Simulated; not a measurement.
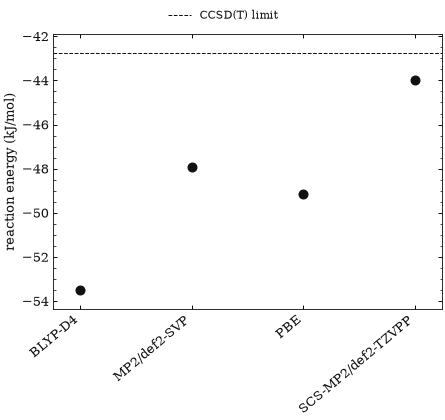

Electronic reaction energy of SiHBr ([SiH]Br) [singlet] + Si₂H₅OF (F[SiH2]O[SiH3]) → Si₂H₃OBr ([SiH3]O[Si]Br) [singlet] + SiH₃F (F[SiH3]) (SMILES in brackets) at several levels (functionals in def2-TZVPP unless a basis is named), isolated molecules at PBE0-D4 triple-zeta geometries, minima by their frequencies, no zero-point or thermal terms. The line is frozen-core CCSD(T) at the basis limit (MP2 extrapolated from triple and quadruple zeta, plus CCSD(T) less MP2 in a smaller set). No dispersion term is added to PBE. The distance of MP2/def2-SVP and SCS-MP2/def2-TZVPP to the limit includes basis error.

> What do zero-point energy and temperature add?

Zero-point change 1.9 kJ/mol; at 298.15 K and 1 bar the CCSD(T) limit plus thermal terms gives an enthalpy of reaction of −41.2 and a free energy of −34.8 kJ/mol (harmonic PBE0-D4 modes, ideal gas).

> Give the values.

| level | kJ/mol | less CCSD(T) limit |
| --- | --- | --- |
| BLYP-D4 | −53.5 | −10.7 |
| MP2/def2-SVP | −47.9 | −5.2 |
| PBE | −49.2 | −6.4 |
| SCS-MP2/def2-TZVPP | −44.0 | −1.2 |
| CCSD(T) limit | −42.8 | 0.0 |

Known limits of this run: no scalar relativity up to krypton; outer-core shells are correlated without core-valence functions, which makes the correlated values less sure; one conformer of each flexible molecule.
